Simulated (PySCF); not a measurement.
# C5H7Cl: runs on many settings

Which settings matter for C5H7Cl (`C=C1CC(Cl)C1`), and how do bad ones show?

Computed with PySCF 2.14.0, with density-fitted response routines of our own, on a single molecule in the gas phase. Atoms are numbered from 0 throughout.

## Step 1: The starting structure

13 atoms, charge 0, multiplicity 1; geometry from: GFN2-xTB.

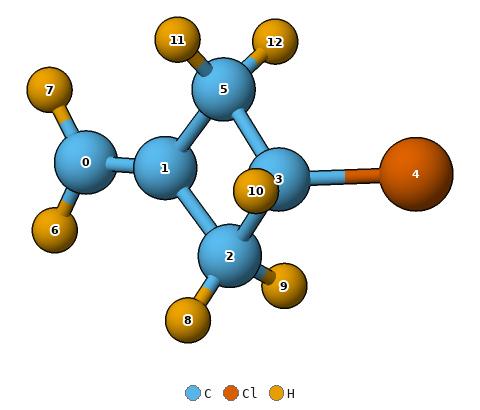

As it starts; carbon blue, chlorine orange, hydrogen amber, atoms numbered.

## Step 2: NMR shieldings: revPBE/pcSseg-1

Job settings and geometry (Å):

```
{"job": {"kind": "nmr", "xc": "revPBE", "basis": "pcSseg-1", "pop": false, "scf": {"conv": 1e-15, "max_cycle": 60}}, "charge": 0, "multiplicity": 1}
C      2.026092     0.087159     0.125593
C      0.715801     0.039582     0.021227
C     -0.393358     1.000961     0.362405
C     -1.394053    -0.134655     0.100197
Cl    -2.687719     0.238434    -1.060631
C     -0.256619    -1.017214    -0.435774
H      2.530513     0.958794     0.506432
H      2.646209    -0.742530    -0.168196
H     -0.390067     1.406415     1.372888
H     -0.480619     1.823089    -0.346767
H     -1.879300    -0.521759     0.995261
H     -0.161058    -1.997977     0.027428
H     -0.280212    -1.139813    -1.517792
```

With the program's defaults for keys left out, this is: GIAO revPBE/pcSseg-1 NMR shielding, non-relativistic, gas phase.

Launch:

```sh
OMP_NUM_THREADS=1 python probes_run.py task.json out
```

One launch serves the whole session: the jobs run in the order shown.

The program printed, shortened:

```text
final grid: 105392 points
cycle   1  E = -654.6523937246  dE =  5.913e-01  |g| = 4.645e-01  |ddm| = 3.379e+00
cycle   2  E = -654.6062174428  dE =  4.618e-02  |g| = 6.201e-01  |ddm| = 1.113e+00
cycle   3  E = -654.7119226929  dE = -1.057e-01  |g| = 7.304e-02  |ddm| = 7.056e-01
cycle   4  E = -654.7128653202  dE = -9.426e-04  |g| = 4.939e-02  |ddm| = 1.252e-01
cycle   5  E = -654.7134368043  dE = -5.715e-04  |g| = 1.716e-02  |ddm| = 5.377e-02
cycle   6  E = -654.7135076379  dE = -7.083e-05  |g| = 2.159e-03  |ddm| = 1.915e-02
cycle   7  E = -654.7135086624  dE = -1.025e-06  |g| = 4.761e-04  |ddm| = 3.244e-03
cycle   8  E = -654.7135087214  dE = -5.899e-08  |g| = 1.099e-04  |ddm| = 7.383e-04
cycle   9  E = -654.7135087242  dE = -2.783e-09  |g| = 3.774e-05  |ddm| = 1.780e-04
cycle  10  E = -654.7135087245  dE = -2.913e-10  |g| = 1.928e-05  |ddm| = 5.353e-05
[... 6 cycles left out ...]
cycle  17  E = -654.7135087246  dE =  2.046e-12  |g| = 4.573e-09  |ddm| = 5.727e-09
cycle  18  E = -654.7135087246  dE = -3.638e-12  |g| = 3.153e-09  |ddm| = 3.642e-09
cycle  19  E = -654.7135087246  dE =  7.958e-13  |g| = 6.519e-09  |ddm| = 6.230e-09
cycle  20  E = -654.7135087246  dE =  4.434e-12  |g| = 5.051e-09  |ddm| = 4.856e-09
cycle  21  E = -654.7135087246  dE = -2.501e-12  |g| = 7.828e-09  |ddm| = 6.857e-09
cycle  22  E = -654.7135087246  dE =  5.684e-13  |g| = 4.909e-09  |ddm| = 1.038e-08
cycle  23  E = -654.7135087246  dE = -4.093e-12  |g| = 1.201e-08  |ddm| = 9.627e-09
cycle  24  E = -654.7135087246  dE =  2.387e-12  |g| = 2.978e-09  |ddm| = 8.422e-09
cycle  25  E = -654.7135087246  dE = -2.274e-13  |g| = 1.826e-09  |ddm| = 2.255e-09
cycle  26  E = -654.7135087246  dE =  0.000e+00  |g| = 1.034e-09  |ddm| = 1.120e-09
converged SCF energy = -654.7135087246

GIAO shielding tensors (ppm)
atom      isotropic    diamagn.    paramagn.     s11        s22        s33       span
  0 C       71.293     251.561    -180.268    -33.996     89.830    158.046    192.043
  1 C       35.870     260.803    -224.933    -68.045     26.255    149.400    217.445
  2 C      135.068     246.450    -111.381    114.330    130.300    160.575     46.246
  3 C      127.400     248.570    -121.170     94.362    124.338    163.500     69.138
  4 Cl     732.520    1145.663    -413.143    545.101    614.788   1037.670    492.569
  5 C      135.109     246.448    -111.339    114.380    130.317    160.630     46.249
  6 H       26.515      30.289      -3.773     23.014     25.965     30.567      7.552
  7 H       26.515      30.286      -3.771     23.014     25.964     30.568      7.554
  8 H       28.386      29.970      -1.584     25.336     27.155     32.667      7.331
  9 H       28.678      29.195      -0.517     25.398     28.921     31.714      6.316
 10 H       27.368      29.570      -2.202     22.459     26.896     32.750     10.291
 11 H       28.386      29.965      -1.578     25.332     27.155     32.673      7.341
 12 H       28.679      29.192      -0.513     25.402     28.913     31.721      6.319
```

Wall time 39 s (1 thread of Intel Xeon Platinum 8488C, shared host); peak memory 0.62 GiB.

Despite a needlessly tight threshold, the SCF converged in 26 cycles.

The references, computed at this level on geometries of the same kind, shield at (ppm): 1H TMS 31.77, 13C TMS 182.7. Their shielding less the atom's gives the shift. The references are single molecules in the gas phase. Atoms listed in one row are averaged.

| atoms | environment | σ (ppm) | δ (ppm) |
| --- | --- | --- | --- |
| C1 | fully substituted alkene carbon | 35.9 | 146.8 |
| C0 | terminal =CH2 carbon | 71.3 | 111.4 |
| C3 | sp3 CH bonded to Cl | 127.4 | 55.3 |
| C2, C5 | allylic sp3 CH2 | 135.1 | 47.6 |
| H6, H7 | hydrogen on a terminal =CH2 carbon | 26.52 | 5.25 |
| H10 | hydrogen on an sp3 CH bonded to Cl | 27.37 | 4.40 |
| H8, H11 | hydrogen on an allylic sp3 CH2 | 28.39 | 3.38 |
| H9, H12 | hydrogen on an allylic sp3 CH2 | 28.68 | 3.09 |
| Cl4 | chlorine bonded to C | 733 | – |

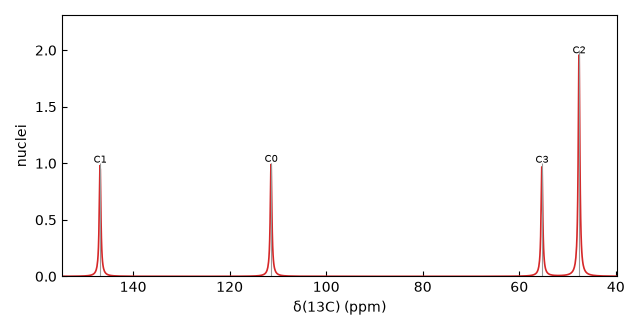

13C lines at the computed shifts, without couplings. Lines are broadened to a width of 0.40 ppm (Lorentzian).

Ring of atoms C1, C2, C3, C5: NICS(0) 2.6, NICS(1) -0.9, NICS(1)zz 2.3 ppm (means of both faces).

The fields below are evaluated on a grid from the run's orbitals.

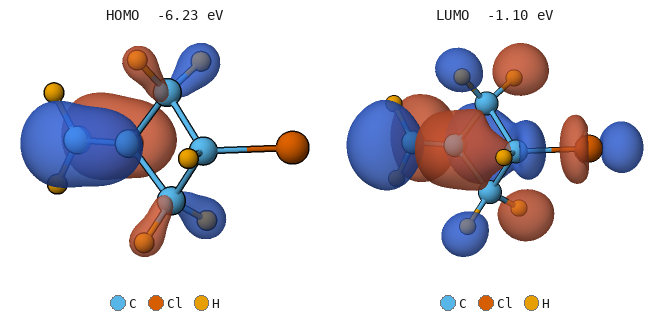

Frontier orbitals at revPBE/pcSseg-1; each surface holds 70 % of the orbital's density, blue and red mark the sign.

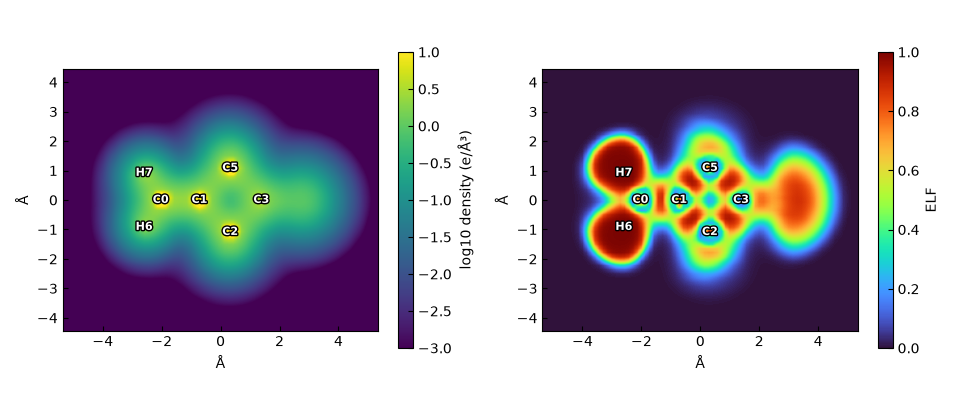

Density (left) and ELF (right) in a plane through or near 7 of the atoms.

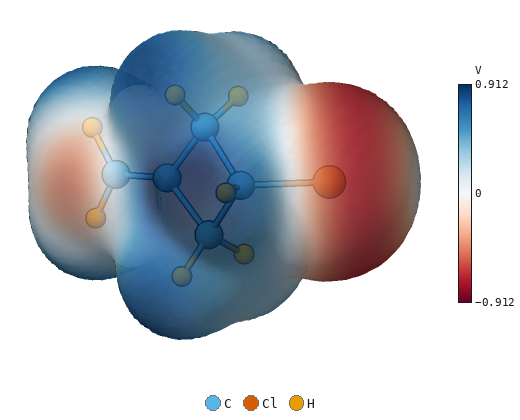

The potential that a unit positive charge feels on the 0.002 e/bohr³ surface, from -0.69 V near Cl4 to 0.91 V near H10.

## Step 3: Spin-spin couplings: mPW1PW91/def2-TZVP

Same as in step 2 but for these lines:

```diff
@@ -1,2 +1,2 @@
-{"job": {"kind": "nmr", "xc": "revPBE", "basis": "pcSseg-1", "pop": false, "scf": {"conv": 1e-15, "max_cycle": 60}}, "charge": 0, "multiplicity": 1}
+{"job": {"kind": "j", "xc": "mPW1PW91", "basis": "def2-TZVP", "scf": {"aux": "def2-qzvpp-jkfit"}}, "charge": 0, "multiplicity": 1}
 C      2.026092     0.087159     0.125593
```

Method: mPW1PW91/def2-TZVP indirect spin-spin coupling, non-relativistic, gas phase.

The program printed:

```text
final grid: 105392 points
cycle   1  E = -654.9179632832  dE =  7.814e-01  |g| = 3.784e-01  |ddm| = 2.901e+00
cycle   2  E = -654.9180555697  dE = -9.229e-05  |g| = 3.927e-01  |ddm| = 9.825e-01
cycle   3  E = -654.9554907135  dE = -3.744e-02  |g| = 5.887e-02  |ddm| = 5.170e-01
cycle   4  E = -654.9560039264  dE = -5.132e-04  |g| = 3.927e-02  |ddm| = 8.649e-02
cycle   5  E = -654.9563741723  dE = -3.702e-04  |g| = 8.719e-03  |ddm| = 3.700e-02
cycle   6  E = -654.9563915834  dE = -1.741e-05  |g| = 2.488e-03  |ddm| = 1.046e-02
cycle   7  E = -654.9563928017  dE = -1.218e-06  |g| = 8.645e-04  |ddm| = 2.348e-03
cycle   8  E = -654.9563929760  dE = -1.743e-07  |g| = 1.167e-04  |ddm| = 9.732e-04
cycle   9  E = -654.9563929789  dE = -2.891e-09  |g| = 3.221e-05  |ddm| = 1.964e-04
cycle  10  E = -654.9563929791  dE = -2.311e-10  |g| = 8.979e-06  |ddm| = 6.113e-05
converged SCF energy = -654.9563929791

Indirect spin-spin couplings (Hz)
  i      j    bonds     total        FC       PSO       DSO        SD
  0 C    1 C    1     77.268    85.822    -8.739     0.186         -
  0 C    2 C    2      0.194     0.634    -0.387    -0.052         -
  0 C    3 C    3     10.573    10.597     0.056    -0.080         -
  0 C    5 C    2      0.197     0.636    -0.387    -0.052         -
  0 C    6 H    1    147.490   146.150     0.701     0.638         -
  0 C    7 H    1    147.525   146.186     0.701     0.638         -
  0 C    8 H    3      2.579     2.772    -0.014    -0.179         -
  0 C    9 H    3      3.208     3.355     0.076    -0.222         -
  0 C   10 H    4      1.017     1.068     0.272    -0.323         -
  0 C   11 H    3      2.582     2.774    -0.013    -0.180         -
  0 C   12 H    3      3.201     3.348     0.076    -0.223         -
  1 C    2 C    1     30.527    30.740    -0.473     0.259         -
  1 C    3 C    2    -10.266   -10.190    -0.176     0.100         -
  1 C    5 C    1     30.550    30.762    -0.472     0.259         -
  1 C    6 H    2     -2.688    -0.852    -1.422    -0.414         -
  1 C    7 H    2     -2.692    -0.857    -1.421    -0.414         -
  1 C    8 H    2     -5.876    -5.985     0.222    -0.113         -
  1 C    9 H    2     -8.446    -8.663     0.250    -0.034         -
  1 C   10 H    3      2.143     2.268     0.072    -0.196         -
  1 C   11 H    2     -5.865    -5.974     0.223    -0.113         -
  1 C   12 H    2     -8.419    -8.635     0.251    -0.035         -
  2 C    3 C    1     27.664    27.335     0.061     0.269         -
  2 C    5 C    2     -1.457    -1.270    -0.227     0.040         -
  2 C    6 H    3      7.410     7.485    -0.052    -0.024         -
  2 C    7 H    3     11.555    11.788     0.221    -0.454         -
  2 C    8 H    1    128.534   126.720     0.880     0.935         -
  2 C    9 H    1    130.298   128.504     0.801     0.993         -
  2 C   10 H    2     -1.798    -1.886     0.180    -0.092         -
  2 C   11 H    3      6.993     7.167     0.249    -0.423         -
  2 C   12 H    3      1.915     2.063     0.117    -0.264         -
  3 C    5 C    1     27.632    27.302     0.061     0.268         -
  3 C    6 H    4     -0.803    -0.764     0.248    -0.287         -
  3 C    7 H    4     -0.803    -0.764     0.248    -0.287         -
  3 C    8 H    2     -2.455    -2.578     0.191    -0.067         -
  3 C    9 H    2     -7.600    -7.851     0.261    -0.010         -
  3 C   10 H    1    150.787   149.701    -0.096     1.183         -
  3 C   11 H    2     -2.475    -2.598     0.189    -0.066         -
  3 C   12 H    2     -7.603    -7.854     0.261    -0.011         -
  5 C    6 H    3     11.570    11.803     0.221    -0.454         -
  5 C    7 H    3      7.416     7.491    -0.051    -0.024         -
  5 C    8 H    3      7.017     7.191     0.249    -0.423         -
  5 C    9 H    3      1.909     2.056     0.116    -0.263         -
  5 C   10 H    2     -1.789    -1.876     0.179    -0.092         -
  5 C   11 H    1    128.524   126.709     0.881     0.935         -
  5 C   12 H    1    130.296   128.503     0.801     0.992         -
  6 H    7 H    2     -1.994    -1.639     3.169    -3.524         -
  6 H    8 H    4     -2.644    -2.684    -0.131     0.171         -
  6 H    9 H    4     -3.556    -3.544     0.172    -0.183         -
  6 H   11 H    4     -3.601    -3.216     1.221    -1.606         -
  6 H   12 H    4     -4.437    -4.090     1.208    -1.555         -
  7 H    8 H    4     -3.598    -3.213     1.222    -1.607         -
  7 H    9 H    4     -4.441    -4.095     1.207    -1.553         -
  7 H   11 H    4     -2.648    -2.687    -0.127     0.166         -
  7 H   12 H    4     -3.551    -3.540     0.171    -0.182         -
  8 H    9 H    2    -18.145   -18.171     2.130    -2.104         -
  8 H   10 H    3      7.542     7.330    -0.102     0.314         -
  8 H   11 H    4      1.654     1.945     1.150    -1.441         -
  8 H   12 H    4     -5.221    -4.734     1.783    -2.271         -
  9 H   10 H    3      5.372     5.777     1.847    -2.251         -
  9 H   11 H    4     -5.228    -4.740     1.783    -2.271         -
  9 H   12 H    4     -2.088    -2.010     0.407    -0.485         -
 10 H   11 H    3      7.555     7.342    -0.107     0.320         -
 10 H   12 H    3      5.359     5.762     1.845    -2.249         -
 11 H   12 H    2    -18.165   -18.191     2.130    -2.103         -
```

Wall time 36 s (1 thread of Intel Xeon Platinum 8488C, shared host); peak memory 0.89 GiB.

This basis has no tight s functions, so the Fermi-contact terms are rough.

Couplings of 1 Hz or more, nine at most for each number of bonds, with means over like pairs (isotopes 13C, 1H):

| pair | bonds | J (Hz) | Fermi contact (Hz) | dihedral (°) |
| --- | --- | --- | --- | --- |
| C3–H10 | 1 | 150.8 | 149.7 | – |
| C0–H6 | 1 | 147.5 | 146.2 | – |
| C2–H9 | 1 | 130.3 | 128.5 | – |
| C2–H8 | 1 | 128.5 | 126.7 | – |
| C0–C1 | 1 | 77.3 | 85.8 | – |
| C1–C2 | 1 | 30.5 | 30.8 | – |
| C2–C3 | 1 | 27.6 | 27.3 | – |
| H8–H9 | 2 | -18.2 | -18.2 | – |
| C1–C3 | 2 | -10.3 | -10.2 | – |
| C1–H9 | 2 | -8.4 | -8.6 | – |
| C3–H9 | 2 | -7.6 | -7.9 | – |
| C1–H8 | 2 | -5.9 | -6.0 | – |
| C1–H6 | 2 | -2.7 | -0.9 | – |
| C3–H8 | 2 | -2.5 | -2.6 | – |
| H6–H7 | 2 | -2.0 | -1.6 | – |
| C2–H10 | 2 | -1.8 | -1.9 | – |
| C2–H7 | 3 | 11.6 | 11.8 | 179 |
| C0–C3 | 3 | 10.6 | 10.6 | – |
| H8–H10 | 3 | 7.5 | 7.3 | -9 |
| C2–H6 | 3 | 7.4 | 7.5 | -1 |
| C2–H11 | 3 | 7.0 | 7.2 | – |
| H9–H10 | 3 | 5.4 | 5.8 | -136 |
| C0–H9 | 3 | 3.2 | 3.4 | 75 |
| C0–H8 | 3 | 2.6 | 2.8 | -52 |
| C1–H10 | 3 | 2.1 | 2.3 | – |
| H8–H12 | 4 | -5.2 | -4.7 | – |
| H6–H12 | 4 | -4.4 | -4.1 | – |
| H6–H11 | 4 | -3.6 | -3.2 | – |
| H6–H9 | 4 | -3.6 | -3.5 | – |
| H6–H8 | 4 | -2.6 | -2.7 | – |
| H9–H12 | 4 | -2.1 | -2.0 | – |
| H8–H11 | 4 | 1.7 | 1.9 | – |
| C0–H10 | 4 | 1.0 | 1.1 | – |

Where two rows join the same classes of atoms, they are the two kinds of pair (J and J′ of an AA′XX′ pattern), each a mean over its own pairs alone.

The spin-dipole term was not solved, so all couplings lack that part.

The response was solved for the nuclei of C, H alone, so couplings that need other nuclei can be missing.

Quadrupole couplings from the field gradients of the same density:

| atom | isotope | eQq/h (MHz) | η |
| --- | --- | --- | --- |
| Cl4 | 35Cl | -72.5 | 0.01 |

Shifts (revPBE/pcSseg-1, unscaled) and these couplings together give the proton spectrum at 500 MHz below. Couplings to quadrupolar nuclei are left out.

1H NMR δ 5.25 (dtd, J = 4.4, 3.6, 2.6 Hz, 2H), 4.40 (tt, J = 7.5, 5.4 Hz, 1H), 3.38 (m, 2H), 3.09 (m, 2H). The letters are first-order; like nuclei with unlike couplings give more lines.

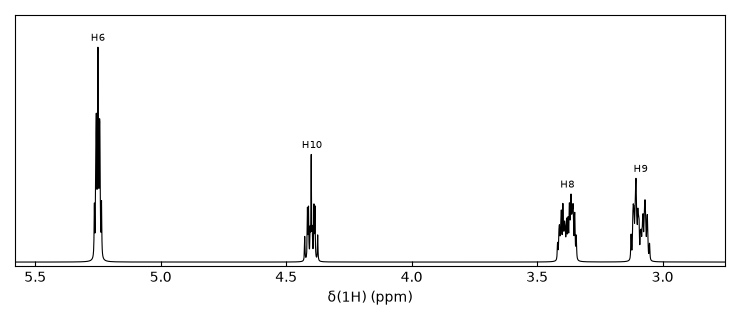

Simulated proton spectrum at 500 MHz, by exact diagonalisation of each spin system; lines 1.2 Hz wide, exchangeable protons uncoupled.

## Step 4: TDDFT and polarisability: PBE0/def2-SVPD

Same as in step 3 but for these lines:

```diff
@@ -1,2 +1,2 @@
-{"job": {"kind": "j", "xc": "mPW1PW91", "basis": "def2-TZVP", "scf": {"aux": "def2-qzvpp-jkfit"}}, "charge": 0, "multiplicity": 1}
+{"job": {"kind": "uv", "xc": "PBE0", "basis": "def2-SVPD", "nstates": 3, "ntriplets": 5, "tda": false, "max_iter": 3, "scf": {"max_cycle": 58}}, "charge": 0, "multiplicity": 1}
 C      2.026092     0.087159     0.125593
```

Level: TDDFT PBE0/def2-SVPD, vertical, gas phase, core orbitals frozen in the response.

The program printed:

```text
final grid: 105392 points
cycle   1  E = -654.2095666184  dE =  7.406e-01  |g| = 3.361e-01  |ddm| = 6.313e+00
cycle   2  E = -654.2084416676  dE =  1.125e-03  |g| = 3.586e-01  |ddm| = 1.750e+00
cycle   3  E = -654.2413027332  dE = -3.286e-02  |g| = 5.818e-02  |ddm| = 8.336e-01
cycle   4  E = -654.2419773362  dE = -6.746e-04  |g| = 3.086e-02  |ddm| = 1.953e-01
cycle   5  E = -654.2422097652  dE = -2.324e-04  |g| = 8.090e-03  |ddm| = 8.520e-02
cycle   6  E = -654.2422255621  dE = -1.580e-05  |g| = 1.824e-03  |ddm| = 2.466e-02
cycle   7  E = -654.2422263485  dE = -7.864e-07  |g| = 4.882e-04  |ddm| = 5.897e-03
cycle   8  E = -654.2422264104  dE = -6.186e-08  |g| = 9.291e-05  |ddm| = 1.228e-03
cycle   9  E = -654.2422264127  dE = -2.297e-09  |g| = 1.831e-05  |ddm| = 2.868e-04
cycle  10  E = -654.2422264128  dE = -8.004e-11  |g| = 5.688e-06  |ddm| = 7.985e-05
converged SCF energy = -654.2422264128

Static polarisability (au): isotropic 72.248, principal 56.453 65.016 95.275

Singlet excitations
state   eV       nm        f      main configurations
  1   6.5913    188.1   0.20494   H->L 0.91
  2   6.8134    182.0   0.00092   H-1->L 0.93
  3   6.8334    181.4   0.00144   H-2->L 0.91

Triplet excitations (Tamm-Dancoff, eV): 4.2056 6.3911 6.4221 6.8560 6.8744
```

It took 25 s on 1 thread of Intel Xeon Platinum 8488C, shared host; peak memory 0.76 GiB.

Why it failed: The SCF converged, but the response equations did not within 3 iterations. The remedy is to allow more iterations. Numbers from the part that failed are no properties of the molecule.

(Part 1 of 2 ends here.)
